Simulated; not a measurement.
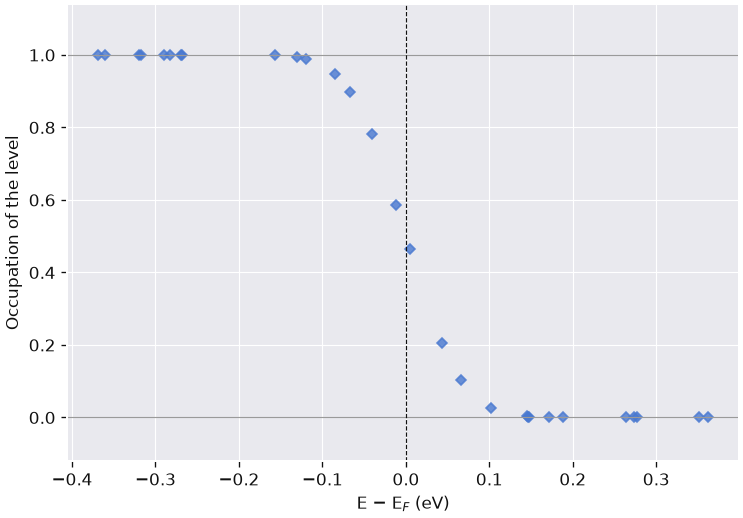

Occupations of the one-electron levels of the k mesh against their energy, from a run on LaGa₃Cu, space group P1 (No. 1), 5 atoms in the cell, with the program.

### Name the smearing function and its width.

Gaussian smearing with a width of 0.074 eV. The occupations stay between 0 and 1 and die off fast, as an error function; the slope at the Fermi level is 1/(√π × width).

The run behind this (5 atoms in its input) took 47 s (wall time) on one thread of Arm Neoverse N1. The host was shared with other jobs. The program was a development build.
